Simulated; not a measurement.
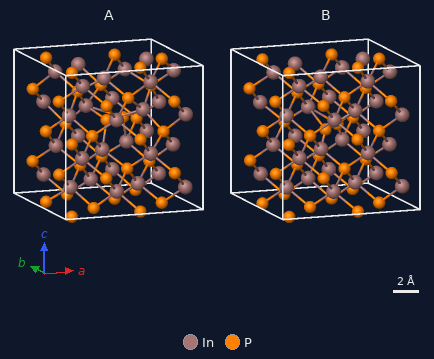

Two geometries of a defect cell of composition In$_{32}$P$_{33}$ (cell charge −3), drawn at one scale. One is the start of a relaxation, the other its converged end. A ball-and-stick model of the cell of the calculation (origin shifted), seen slightly off an axis.

All numbers below come from DFT, PBEsol, PAW, plane waves. (plane-wave cutoff 420 eV; k-point mesh 1 × 1 × 1; mesh shifted by (0.25, 0.25, 0.25); no spin polarisation; atoms relaxed in a fixed cell; force threshold 0.03 eV/Å; at most 80 steps)

### Which of the two is the end point?

Structure A is the relaxed one. A P atom moves most: 0.77 Å along [0 1 3]. By element the largest moves are P 0.77 Å, In 0.44 Å. The lattice vectors keep their values. Some distances before and after: In–P 1.703 → 2.482 Å, In–P 1.690 → 2.458 Å, In–P 2.776 → 3.125 Å, In–P 2.760 → 2.475 Å. Bond angles that change, for instance: In–P–In 95.3° → 122.0°, P–In–P 130.9° → 109.9°, In–P–P 65.8° → 84.2°. The energy falls by 16.234 eV per cell of the calculation in 14 geometry steps. Largest force component: 29 eV/Å at the start, 0.012 eV/Å at the end.

Limits of the set-up: the cell is charged, on a uniform background, and energies carry no finite-size correction.

Time and hardware: the PBEsol relaxation behind this (65 atoms in its input) took 13 s on one NVIDIA GB200 GPU, with 8 threads of Arm Neoverse V2. Command: `dft run in.yaml --threads 8 --pin off --max-ram 118750MiB --runs-dir r --events-out ev --progress --plain --backend cuda --devices 0, --max-vram 170GiB`. The host was shared, so the time is rough. The program was a development build.
